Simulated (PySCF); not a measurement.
**C5H10AlNO (AlEt2(NCO)): density, localisation and related maps**

```xyz
18

Al    0.0569    0.1421    0.0457
C     1.9643    0.2012    0.4775
C     2.6210   -1.1311    0.8410
H     2.0901    0.9295    1.3021
H     2.4879    0.6733   -0.3754
H     3.6860   -1.0145    1.1004
H     2.1263   -1.6099    1.7009
H     2.5679   -1.8530    0.0104
C    -1.0254    1.6304   -0.6207
C    -2.4501    1.2829   -1.0529
H    -0.4747    2.1213   -1.4449
H    -1.0429    2.3967    0.1791
H    -3.0245    2.1736   -1.3563
H    -2.4585    0.5868   -1.9067
H    -3.0148    0.7910   -0.2451
N    -0.8003   -1.4122    0.3147
C    -1.3937   -2.4431    0.4748
O    -1.9718   -3.4483    0.6329
```

Geometry: PBE0-D3(BJ)/def2-SVP.

All numbers below come from PySCF 2.14.0, PBE0/pcSseg-1 Al:pcSseg-2, SCF density, gas phase, non-relativistic.

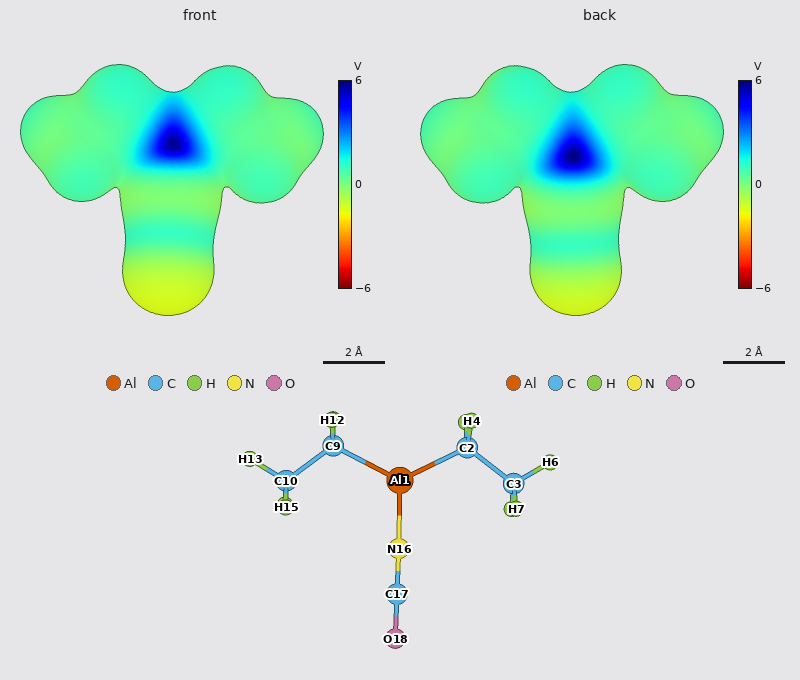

Figure 1. The electrostatic potential painted on the density surface at 0.004 e/bohr³, seen from the front and from behind; red is negative and blue positive. The bare structure is drawn below in the same view.

**Which sites attract a positive test charge, and which a negative one?**

A positive charge is drawn to the negative regions and a negative charge to the positive ones. The most negative region (about −1.4 V) lies over O18, the most positive (about +5.4 V) over Al1. O18 is a likely acceptor of a hydrogen bond.

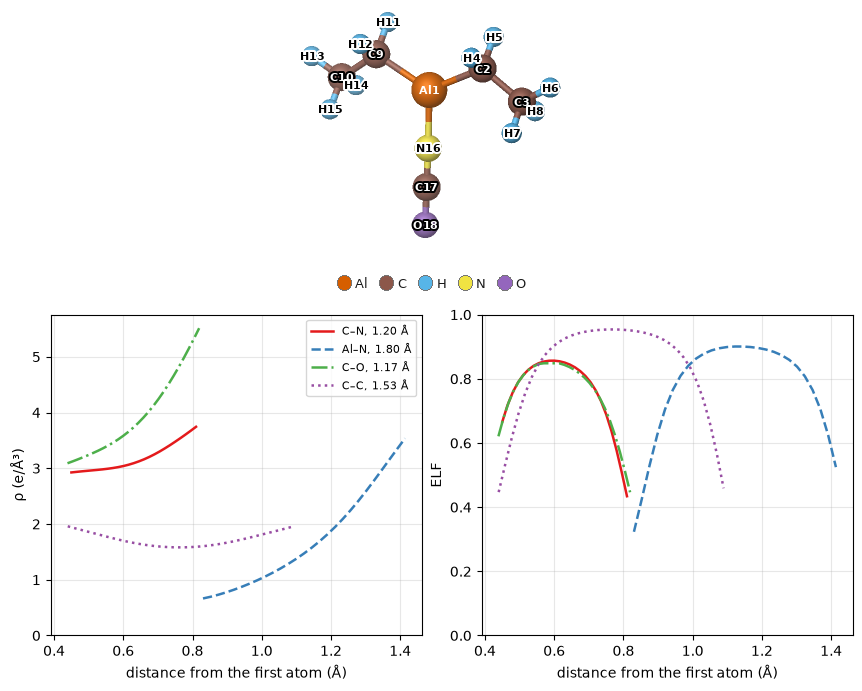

Figure 2. Total electron density and ELF along straight lines between neighbouring atoms. The curves leave out the atomic cores. The structure is drawn too.

**What can be read from the curves?**

C–N (1.20 Å): the density is about 3 e/Å³ at the midpoint; the ELF peaks at about 0.85 between the atoms (a short, multiple covalent bond).
Al–N (1.80 Å): ρ is about 0.77 e/Å³ halfway; the ELF peaks at about 0.90 in the valence shell of N, 0.7 Å from its nucleus, and is about 0.65 at the midpoint.
C–O (1.17 Å): ρ at the midpoint is about 3.5 e/Å³; the ELF peaks at about 0.85 between the atoms (a multiple bond).
C–C (1.53 Å): ρ at the midpoint is about 1.6 e/Å³; the ELF peaks at about 0.95 between the atoms: a shared electron pair.

The PBE0/pcSseg-1 Al:pcSseg-2 NMR shielding run behind this (18 atoms in its input) took 82 s (wall time) on one thread of Intel Xeon at 2.7 GHz, with a peak memory of 1.1 GiB. The host was shared with other jobs.
